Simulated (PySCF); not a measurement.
## Spin–spin coupling calculation of C$_{2}$H$_{4}$F$_{3}$NSi

The run: spin–spin coupling calculation of C$_{2}$H$_{4}$F$_{3}$NSi. Method and program: LC-wPBE/6-31++G** indirect spin-spin coupling, non-relativistic, gas phase (PySCF 2.14.0).

The geometry comes from this level: GFN2-xTB. It belongs to a series of runs on one base structure; here: LC-wPBE/6-31++G**; grid level 3; level_shift 0.1. Figures and captions count atoms from 1; the log counts them from 0 in places.

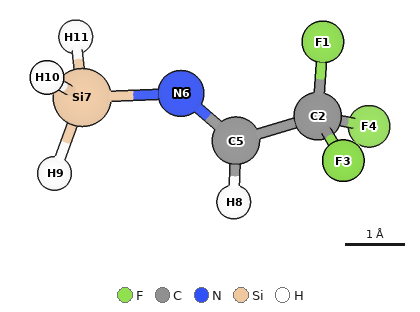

**Figure 1.** The structure (ball-and-stick view, seen at a tilt; atoms are numbered from 1 in the order of the input). Bond lengths as drawn: C–C 1.52 Å, C–F 1.33 to 1.35 Å, C–H 1.10 Å, C–N 1.24 Å, H–Si 1.46 to 1.47 Å and N–Si 1.73 Å.

### Input
```
{"job": {"kind": "j", "xc": "LC-wPBE", "basis": "6-31++G**", "grid": 3, "scf": {"level_shift": 0.1}}, "charge": 0, "multiplicity": 1}
F     -1.939719     1.438322    -0.607571
C     -1.940514     0.193200    -0.140088
F     -2.604267    -0.566699    -1.029740
F     -2.678488     0.189441     0.984425
C     -0.552724    -0.367527     0.121421
N      0.455876     0.314246    -0.107297
Si     2.161587     0.060777     0.045374
H     -0.588924    -1.390601     0.513450
H      2.550986    -1.252809     0.565997
H      2.607321     0.249573    -1.329406
H      2.534290     1.134748     0.957471
```

The first line tells a small driver script what to run in PySCF; the rest is the geometry in Å.

Machine: 1 CPU thread, shared host.

Command:
```bash
OMP_NUM_THREADS=1 python <driver script> task.json out
```

### What the program printed
```
final grid: 143336 points
cycle   1  E = -721.7960681079  dE =  1.197e+00  |g| = 1.064e+00  |ddm| = 3.525e+00
cycle   2  E = -721.8589295675  dE = -6.286e-02  |g| = 1.039e+00  |ddm| = 1.765e+00
cycle   3  E = -722.0336397448  dE = -1.747e-01  |g| = 8.585e-02  |ddm| = 6.899e-01
cycle   4  E = -722.0355164327  dE = -1.877e-03  |g| = 2.387e-02  |ddm| = 1.505e-01
cycle   5  E = -722.0357207589  dE = -2.043e-04  |g| = 7.109e-03  |ddm| = 6.374e-02
cycle   6  E = -722.0357412198  dE = -2.046e-05  |g| = 3.382e-03  |ddm| = 1.996e-02
cycle   7  E = -722.0357451929  dE = -3.973e-06  |g| = 9.562e-04  |ddm| = 9.180e-03
cycle   8  E = -722.0357458344  dE = -6.415e-07  |g| = 2.714e-04  |ddm| = 4.608e-03
cycle   9  E = -722.0357459181  dE = -8.370e-08  |g| = 1.055e-04  |ddm| = 1.754e-03
cycle  10  E = -722.0357459279  dE = -9.747e-09  |g| = 4.228e-05  |ddm| = 6.264e-04
cycle  11  E = -722.0357459290  dE = -1.065e-09  |g| = 1.372e-05  |ddm| = 1.929e-04
cycle  12  E = -722.0357459291  dE = -1.551e-10  |g| = 5.444e-06  |ddm| = 8.458e-05
level shift removed, Fock matrix diagonalised once more
converged SCF energy = -722.0357459291

Indirect spin-spin couplings (Hz)
  i      j    bonds     total        FC       PSO       DSO        SD
  0 F    1 C    1   -233.783  -208.626   -32.057     1.531     5.369
  0 F    2 F    2    107.676    95.492   -26.898    -0.183    39.265
  0 F    3 F    2    107.174    95.283   -27.127    -0.184    39.201
  0 F    4 C    2     27.251    26.800    -0.548     0.078     0.921
  0 F    5 N    3     -2.180    -1.242    -0.244    -0.080    -0.615
  0 F    6 Si   4      0.626     0.565     0.017     0.109    -0.065
  0 F    7 H    3      8.843    10.080     0.873    -2.012    -0.098
  0 F    9 H    5     -0.285    -0.072     0.046    -0.239    -0.020
  0 F   10 H    5     -0.271    -0.060     0.041    -0.232    -0.020
  1 C    2 F    1   -236.798  -220.684   -24.893     1.500     7.279
  1 C    3 F    1   -236.713  -220.552   -24.927     1.500     7.266
  1 C    4 C    1    105.103   105.491    -0.827     0.439         -
  1 C    5 N    2     -7.888    -7.449    -0.174    -0.032    -0.232
  1 C    6 Si   3     -9.770    -9.677    -0.055     0.023    -0.061
  1 C    7 H    2     18.404    18.146    -0.043     0.301         -
  1 C    8 H    4      0.437     0.474     0.066    -0.103         -
  1 C    9 H    4     -1.218    -1.194     0.063    -0.087         -
  1 C   10 H    4     -1.213    -1.189     0.063    -0.087         -
  2 F    3 F    2    155.840   110.226    -0.783    -0.180    46.576
  2 F    4 C    2     36.453    37.002    -1.698     0.167     0.981
  2 F    5 N    3     -2.817    -3.766    -0.511     0.085     1.375
  2 F    6 Si   4     -0.894    -0.732    -0.124     0.145    -0.183
  2 F    7 H    3     -2.473    -2.952     0.406     0.122    -0.049
  2 F    8 H    5     -0.312    -0.078     0.287    -0.517    -0.004
  2 F    9 H    5      2.431     2.599     0.219    -0.395     0.008
  2 F   10 H    5      0.920     1.260     0.460    -0.894     0.094
  3 F    4 C    2     36.834    37.347    -1.676     0.167     0.997
  3 F    5 N    3     -2.905    -3.793    -0.543     0.086     1.345
  3 F    6 Si   4     -0.930    -0.764    -0.125     0.146    -0.187
  3 F    7 H    3     -2.544    -3.014     0.389     0.143    -0.062
  3 F    8 H    5     -0.293    -0.059     0.286    -0.514    -0.006
  3 F    9 H    5      0.881     1.222     0.460    -0.895     0.093
  3 F   10 H    5      2.369     2.541     0.224    -0.405     0.009
  4 C    5 N    1    -24.717   -29.542     7.087    -0.098    -2.164
  4 C    6 Si   2      0.639     0.493     0.106     0.052    -0.012
  4 C    7 H    1    185.015   184.589    -0.781     1.207         -
  4 C    8 H    3      0.594     0.806    -0.175    -0.037         -
  4 C    9 H    3      6.041     6.227     0.128    -0.314         -
  4 C   10 H    3      6.037     6.224     0.128    -0.315         -
  5 N    6 Si   1      9.726    10.830    -1.536     0.042     0.390
  5 N    7 H    2      3.538     2.546     1.099     0.201    -0.307
  5 N    8 H    2     -0.362    -0.541     0.074     0.128    -0.023
  5 N    9 H    2     -2.408    -2.605     0.179     0.011     0.008
  5 N   10 H    2     -2.436    -2.635     0.180     0.011     0.008
  6 Si   7 H    3     -7.989    -8.028    -0.001     0.077    -0.037
  6 Si   8 H    1   -168.661  -168.896     0.812    -0.197    -0.381
  6 Si   9 H    1   -192.331  -192.702     1.008    -0.200    -0.436
  6 Si  10 H    1   -192.444  -192.814     1.007    -0.200    -0.436
  7 H    8 H    4      1.681     1.333    -0.450     0.798         -
  7 H    9 H    4     -2.797    -2.143     0.473    -1.127         -
  7 H   10 H    4     -2.787    -2.129     0.475    -1.133         -
  8 H    9 H    2      8.619    10.401     0.528    -2.309         -
  8 H   10 H    2      8.673    10.456     0.529    -2.311         -
  9 H   10 H    2     -2.565    -0.592     0.587    -2.560         -
```

### Summary

- outcome: converged
- total energy: −722.035746 hartree
- HOMO: −10.55 eV
- LUMO: 0.75 eV
- dipole moment: 3.09 D
- wall time: 45 s
- peak memory: 0.69 GiB

### Notes

Settings chosen away from the usual ones: LC-wPBE/6-31++G**; grid level 3; level_shift 0.1.

Hardware: one thread of Arm Neoverse V2. The machine was shared with other jobs.
